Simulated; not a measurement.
**Run report: CH₂O, geometry relaxation (part 4 of 4)**

CH₂O (disordered cell, 40 atoms in the cell); DFT PBE-D3(BJ), scalar-relativistic, plane waves, PAW, no spin polarisation; cutoff 420 eV, 1×1×1 k-mesh, Fermi–Dirac smearing of 0.05 eV. The run did not end well. It belongs to a series of runs on one base structure; here: start relaxed.

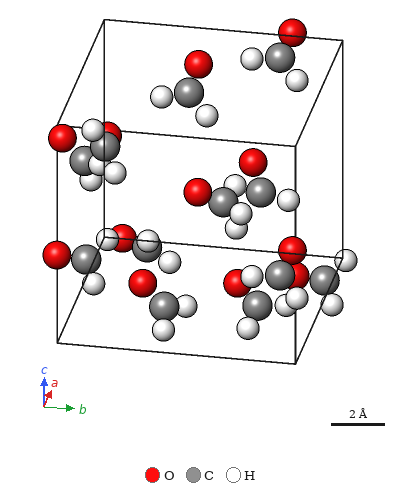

Figure 1. The geometry at step 13 of the log (spheres-only view of the cell of the calculation, seen at an oblique angle).

### Trajectory as extended XYZ, continued
```
40
Lattice="9.2560 0.0000 0.0000 0.0000 9.2560 0.0000 0.0000 0.0000 9.2560" Properties=species:S:1:pos:R:3:forces:R:3 step=11 energy=-8491.16522
O     4.0173    8.4263    1.7110    0.1160   0.2740  -0.0856
C     4.5375    9.4745    1.3839   -0.0781  -0.1226  -0.0651
H     4.7282    9.7442    0.3097   -0.0841  -0.0785   0.2355
H     4.8533   10.2343    2.1417    0.0062  -0.0627  -0.0882
O     7.1214    7.6822    1.2413    0.0049   0.0144  -0.0573
C     7.1302    7.2082    0.1233    0.0249   0.0176   0.0173
H     7.1631    7.8666   -0.7820   -0.0134  -0.0215   0.0376
H     7.1189    6.1096   -0.0577    0.0084   0.0368  -0.0003
O     1.4227    5.2480    6.2277   -0.2879   0.4119  -0.0824
C     0.8382    6.3176    6.1841    0.1004  -0.2099   0.1309
H     0.4641    6.8089    7.1192    0.0622  -0.0542  -0.0724
H     0.6420    6.8663    5.2309    0.0980  -0.1717   0.0438
O     7.1083    6.1454    4.8100   -0.1253   0.0988  -0.1334
C     6.3941    6.6130    3.9442    0.0865  -0.0343   0.0803
H     6.2906    7.7118    3.7911   -0.0041  -0.0626  -0.0076
H     5.7963    5.9747    3.2526    0.0543   0.0291   0.0491
O     0.9460    6.8756    2.7325    0.0459   0.0881  -0.1497
C     1.0991    7.5915    1.7640   -0.0281  -0.1062   0.0627
H     1.1613    8.7022    1.8399   -0.0088  -0.0921   0.0027
H     1.1808    7.1742    0.7279    0.0158   0.0771   0.0940
O     4.9205    1.0015    6.4765    0.0416  -0.0296  -0.0439
C     5.7359    0.7282    5.6234    0.0090   0.0036   0.0585
H     5.6700    1.1388    4.5861    0.0002  -0.0341   0.0368
H     6.6035    0.0524    5.8337   -0.0476   0.0592  -0.0459
O     1.4071   -0.0276    8.0538   -0.0145   0.1578  -0.2140
C     1.2730    0.8243    7.1966   -0.0407  -0.0783   0.0985
H     0.2744    1.2471    6.9301    0.0746  -0.0305   0.0307
H     2.1370    1.2318    6.6159   -0.0072  -0.0685   0.1020
O     8.9579    2.6060    4.8787    0.0005  -0.0047  -0.0583
C     9.6035    3.4274    4.2551    0.0462   0.0531   0.1047
H     9.1604    4.3894    3.9160   -0.0158  -0.0257  -0.0327
H    10.6744    3.2617    4.0002   -0.0341  -0.0201  -0.0412
O     2.8128    2.7834    1.4525    0.0079   0.0047   0.0022
C     2.5363    3.6732    0.6773   -0.0415   0.0140  -0.0286
H     2.0543    4.6195    1.0187    0.0027  -0.0124   0.0184
H     2.7440    3.5934   -0.4163    0.0042  -0.0098   0.0143
O     7.5330    3.9624    8.5620    0.0084  -0.0527  -0.1140
C     7.3845    3.6427    7.3995   -0.0120   0.0590   0.0225
H     7.2005    4.3893    6.5923    0.0124  -0.0422   0.0295
H     7.4290    2.5784    7.0715    0.0118   0.0244   0.0493
40
Lattice="9.2560 0.0000 0.0000 0.0000 9.2560 0.0000 0.0000 0.0000 9.2560" Properties=species:S:1:pos:R:3:forces:R:3 step=12 energy=-8491.00013 accepted=F
O     3.9791    8.4539    1.7257   -0.1679  -0.1226   0.1444
C     4.5026    9.4843    1.3713    0.3478   0.1759   0.0160
H     4.6365    9.7337    0.2926   -0.0702   0.0922   0.0199
H     4.9226   10.2237    2.1081   -0.1368  -0.1300  -0.1836
O     7.1455    7.7510    1.2160   -0.0404   0.0484   0.0595
C     7.1375    7.2573    0.1081    0.1493  -0.0086  -0.1037
H     7.1374    7.9000   -0.8096   -0.0524  -0.0403   0.0468
H     7.1631    6.1554   -0.0535   -0.0310   0.0341  -0.0073
O     1.2694    5.1325    6.2630   -0.1028   1.0294   0.0038
C     0.8523    6.2858    6.1888   -0.7420  -1.0591  -0.0884
H     0.4631    6.8188    7.0974    0.4353   0.0041  -0.1262
H     0.6628    6.7788    5.2002    0.3720  -0.0151   0.2191
O     7.1005    6.2408    4.8397   -0.0073   0.0464  -0.1560
C     6.4109    6.6573    3.9302   -0.2002   0.0248   0.2124
H     6.2506    7.7495    3.7654    0.0603  -0.1216  -0.0905
H     5.8502    5.9763    3.2439    0.1573   0.0846   0.0254
O     1.0120    6.7820    2.7237   -0.1184   0.2351  -0.2997
C     1.0996    7.5524    1.7859    0.4676  -0.1988   0.1405
H     1.1382    8.6622    1.9165   -0.1723  -0.1765  -0.0012
H     1.2343    7.1879    0.7329   -0.1629   0.1016   0.1643
O     4.9209    0.9485    6.5023    0.1198   0.0710  -0.0069
C     5.7431    0.7321    5.6391   -0.1588  -0.3189  -0.1264
H     5.6125    1.1054    4.5899    0.0912   0.0410   0.1589
H     6.6427    0.0882    5.8273   -0.0493   0.2054  -0.0196
O     1.3610   -0.1125    8.0083   -0.0120   0.6709  -0.2479
C     1.2955    0.8397    7.2443   -0.0841  -0.9315  -0.2922
H     0.3147    1.2763    6.9313    0.1558   0.1464   0.2314
H     2.1954    1.2164    6.6945   -0.0536   0.1125   0.3074
O     8.9656    2.6184    4.8347    0.2380   0.3609   0.4602
C     9.6342    3.5017    4.3194   -0.4733  -0.8071  -1.5805
H     9.1436    4.4044    3.8740    0.2396   0.1425   0.5760
H    10.6695    3.2872    3.9455    0.0092   0.3018   0.5512
O     2.8150    2.7846    1.4577   -0.2100  -0.0366  -0.0735
C     2.4754    3.6551    0.6834    0.5742   0.2391   0.1233
H     2.0196    4.6085    1.0417   -0.1947  -0.1139  -0.0210
H     2.7101    3.5983   -0.4065   -0.2034  -0.0939  -0.0162
O     7.5850    3.9862    8.5382   -0.1867  -0.0229  -0.0345
C     7.3791    3.6380    7.3934    0.5815   0.0794  -0.0924
H     7.2039    4.3686    6.5689   -0.1840  -0.0668   0.0652
H     7.4706    2.5699    7.0850   -0.1847   0.0168   0.0419
40
Lattice="9.2560 0.0000 0.0000 0.0000 9.2560 0.0000 0.0000 0.0000 9.2560" Properties=species:S:1:pos:R:3:forces:R:3 step=13 energy=-8491.19922
O     3.9900    8.4556    1.7261    0.0400   0.1352  -0.0029
C     4.5193    9.4902    1.3779    0.0036  -0.0155  -0.0503
H     4.6713    9.7486    0.2981   -0.0539  -0.0226   0.1631
H     4.8882   10.2434    2.1206   -0.0226  -0.0896  -0.1116
O     7.1178    7.7283    1.2196    0.0020   0.0199  -0.0177
C     7.1383    7.2444    0.1065    0.0293   0.0159  -0.0250
H     7.1466    7.8955   -0.8048   -0.0139  -0.0306   0.0394
H     7.1611    6.1441   -0.0649    0.0098   0.0408  -0.0009
O     1.3468    5.1974    6.2624   -0.1961   0.3031  -0.0528
C     0.8179    6.2929    6.2009    0.0215  -0.1045   0.0806
H     0.4642    6.8197    7.1256    0.0746  -0.0751  -0.0982
H     0.6538    6.8300    5.2340    0.0784  -0.1490   0.0827
O     7.1052    6.2029    4.8203   -0.0925   0.0661  -0.1036
C     6.3993    6.6428    3.9343    0.0470  -0.0147   0.0561
H     6.2757    7.7373    3.7647   -0.0084  -0.0708  -0.0176
H     5.8285    5.9811    3.2403    0.0644   0.0487   0.0572
O     0.9778    6.8132    2.7270    0.0361   0.0905  -0.1409
C     1.1168    7.5579    1.7782   -0.0114  -0.0766   0.0329
H     1.1509    8.6686    1.8833   -0.0131  -0.1217   0.0062
H     1.2150    7.1711    0.7317    0.0070   0.0734   0.1071
O     4.9316    0.9810    6.5053    0.0355  -0.0205  -0.0389
C     5.7378    0.7270    5.6376    0.0374  -0.0227   0.0334
H     5.6381    1.1277    4.5983    0.0039  -0.0347   0.0597
H     6.6296    0.0776    5.8338   -0.0726   0.0769  -0.0490
O     1.3815   -0.0680    8.0371   -0.0146   0.1311  -0.1721
C     1.2845    0.8108    7.2030   -0.0195  -0.0455   0.0558
H     0.3001    1.2577    6.9220    0.0846  -0.0317   0.0286
H     2.1736    1.2185    6.6599   -0.0397  -0.0668   0.0984
O     8.9489    2.5994    4.8572   -0.0085  -0.0135  -0.0311
C     9.5950    3.4252    4.2401    0.0330   0.0318   0.0570
H     9.1532    4.3915    3.9115   -0.0029  -0.0181  -0.0180
H    10.6610    3.2525    3.9695   -0.0286  -0.0017  -0.0245
O     2.8005    2.7715    1.4502   -0.0006   0.0000   0.0035
C     2.5057    3.6615    0.6820   -0.0148   0.0257  -0.0186
H     2.0153    4.5999    1.0331   -0.0066  -0.0189   0.0130
H     2.7097    3.5909   -0.4129   -0.0079  -0.0085   0.0097
O     7.5824    3.9909    8.5493    0.0015  -0.0308  -0.0759
C     7.4153    3.6517    7.3955    0.0108   0.0503  -0.0029
H     7.2172    4.3844    6.5787    0.0058  -0.0440   0.0339
H     7.4603    2.5819    7.0862    0.0020   0.0190   0.0342
40
Lattice="9.2560 0.0000 0.0000 0.0000 9.2560 0.0000 0.0000 0.0000 9.2560" Properties=species:S:1:pos:R:3:forces:R:3 step=14 energy=-8491.22356
O     3.9488    8.4901    1.7518    0.0549   0.0259   0.0788
C     4.5068    9.4977    1.3750   -0.0921   0.1432  -0.0211
H     4.6093    9.7420    0.2892    0.0336   0.0098   0.0964
H     4.9267   10.2508    2.0952   -0.0199  -0.1744  -0.1549
O     7.1181    7.7748    1.2035    0.0436   0.0179   0.0136
C     7.1622    7.2811    0.0954   -0.1219   0.0136  -0.0741
H     7.1378    7.9242   -0.8218    0.0379  -0.0504   0.0496
H     7.2092    6.1793   -0.0662    0.0652   0.0625   0.0016
O     1.2697    5.1489    6.2956   -0.1732   0.3047  -0.0254
C     0.8021    6.2709    6.2148    0.0107  -0.0772   0.0470
H     0.4742    6.8362    7.1282    0.0907  -0.1246  -0.1484
H     0.6747    6.7951    5.2341    0.0547  -0.1354   0.1273
O     7.1022    6.2630    4.8356   -0.0974   0.0455  -0.0944
C     6.4039    6.6694    3.9281    0.0608  -0.0040   0.0201
H     6.2614    7.7580    3.7345   -0.0233  -0.0914  -0.0145
H     5.8653    5.9802    3.2326    0.0693   0.0773   0.0861
O     1.0090    6.7476    2.7118    0.0259   0.1324  -0.1742
C     1.1290    7.5260    1.7867    0.0180  -0.0689   0.0388
H     1.1325    8.6351    1.9266   -0.0208  -0.1742   0.0059
H     1.2445    7.1754    0.7286   -0.0087   0.0745   0.1341
O     4.9429    0.9579    6.5284    0.0477  -0.0137  -0.0477
C     5.7411    0.7262    5.6468    0.0506  -0.0543   0.0076
H     5.6088    1.1190    4.6067    0.0148  -0.0378   0.0960
H     6.6558    0.1022    5.8274   -0.1082   0.1041  -0.0521
O     1.3453   -0.1199    8.0023   -0.0140   0.2955  -0.2175
C     1.2951    0.8074    7.2145   -0.0038  -0.2471  -0.0082
H     0.3277    1.2810    6.9158    0.1177  -0.0067   0.0770
H     2.2119    1.2107    6.7121   -0.0905  -0.0466   0.1538
O     8.9375    2.5845    4.8276    0.0082   0.0214   0.0569
C     9.5882    3.4262    4.2374   -0.0371  -0.0976  -0.1808
H     9.1415    4.3899    3.9075    0.0307   0.0196   0.0617
H    10.6479    3.2467    3.9453   -0.0106   0.0525   0.0575
O     2.7855    2.7622    1.4483    0.0421   0.0263   0.0049
C     2.4844    3.6583    0.6890   -0.1471  -0.0363  -0.0236
H     1.9759    4.5840    1.0486    0.0406  -0.0058   0.0140
H     2.6763    3.5931   -0.4084    0.0337   0.0172   0.0140
O     7.6169    4.0140    8.5364    0.0606  -0.0089  -0.0655
C     7.4486    3.6562    7.3887   -0.1817   0.0306   0.0156
H     7.2261    4.3735    6.5640    0.0749  -0.0440   0.0329
H     7.4807    2.5798    7.1011    0.0635   0.0247   0.0112
40
Lattice="9.2560 0.0000 0.0000 0.0000 9.2560 0.0000 0.0000 0.0000 9.2560" Properties=species:S:1:pos:R:3:forces:R:3 step=15 energy=-8491.15474 accepted=F
O     3.9272    8.5166    1.7887   -0.0605   0.1088   0.1458
C     4.4620    9.5214    1.3718    0.3589  -0.0038   0.0664
H     4.5302    9.7268    0.2777   -0.0516   0.1516   0.0588
H     4.9690   10.2641    2.0583   -0.2598  -0.2483  -0.2708
O     7.1532    7.8444    1.1797   -0.1702  -0.0325  -0.0414
C     7.1529    7.3339    0.0773    0.5519  -0.0049  -0.0394
H     7.1149    7.9674   -0.8476   -0.1728  -0.1051   0.0729
H     7.2925    6.2326   -0.0699   -0.1831   0.1722  -0.0054
O     1.1495    5.0728    6.3291   -0.1810   0.7293  -0.0277
C     0.7872    6.2367    6.2274   -0.0519  -0.3627   0.0492
H     0.4941    6.8505    7.1270    0.1630  -0.2426  -0.2457
H     0.7051    6.7458    5.2306    0.0837  -0.1428   0.2148
O     7.0842    6.3467    4.8665   -0.1044   0.0660  -0.2933
C     6.4232    6.7073    3.9101   -0.1174  -0.0265   0.2691
H     6.2405    7.7875    3.6946    0.0529  -0.1551  -0.0692
H     5.9186    5.9813    3.2212    0.1832   0.1402   0.0917
O     1.0535    6.6547    2.6906    0.0493   0.2784  -0.2984
C     1.1535    7.4786    1.7998   -0.0367  -0.0902   0.0906
H     1.1101    8.5845    1.9877    0.0036  -0.3101  -0.0086
H     1.2869    7.1790    0.7260   -0.0083   0.0863   0.2178
O     4.9595    0.9260    6.5596    0.0892  -0.0244  -0.1029
C     5.7455    0.7231    5.6589    0.0789  -0.0660   0.0121
H     5.5719    1.1087    4.6197    0.0292  -0.0591   0.1582
H     6.6905    0.1341    5.8185   -0.1953   0.1454  -0.0637
O     1.2997   -0.1608    7.9839   -0.0142   0.4529  -0.5501
C     1.3066    0.7792    7.2027    0.1134  -0.0324   0.5017
H     0.3672    1.3153    6.9078    0.1878  -0.1831  -0.0248
H     2.2649    1.1947    6.7793   -0.2769  -0.2323   0.0766
O     8.9258    2.5771    4.8171   -0.0575  -0.0713  -0.2546
C     9.5581    3.4028    4.1840    0.1552   0.2877   0.6683
H     9.1296    4.4009    3.9299   -0.0131  -0.1853  -0.2007
H    10.6313    3.2436    3.9280   -0.1236  -0.0527  -0.2079
O     2.8096    2.7755    1.4553   -0.3539   0.1424  -0.2530
C     2.4019    3.6330    0.6924    0.7873   0.1522   0.2976
H     1.9172    4.5650    1.0714   -0.2186  -0.1822  -0.0373
H     2.6261    3.5974   -0.4012   -0.2562  -0.1155   0.0031
O     7.7251    4.0545    8.5078   -0.4505  -0.1836  -0.4399
C     7.4270    3.6579    7.3920    1.1030   0.2547   0.1991
H     7.2423    4.3602    6.5427   -0.3101  -0.1045   0.1582
H     7.5177    2.5780    7.1223   -0.3227   0.0491   0.0829
```

### Outcome

- outcome: not converged
- wall time: 88 s
- peak memory: 0.61 GiB

### Diagnosis

The run did not converge: “geometry relaxation did not converge after 15 steps: max|allowed force component| = 3.05e-1 eV/Å (threshold 3.0e-1). Raise `relax.max_steps` over both its present limit and 15, loosen `relax.f_tol`, or start from a geometry closer to equilibrium …” Its last values aren't those of a finished run.

Hardware used: one thread of Arm Neoverse V1. The host was shared, and the program was a development build.
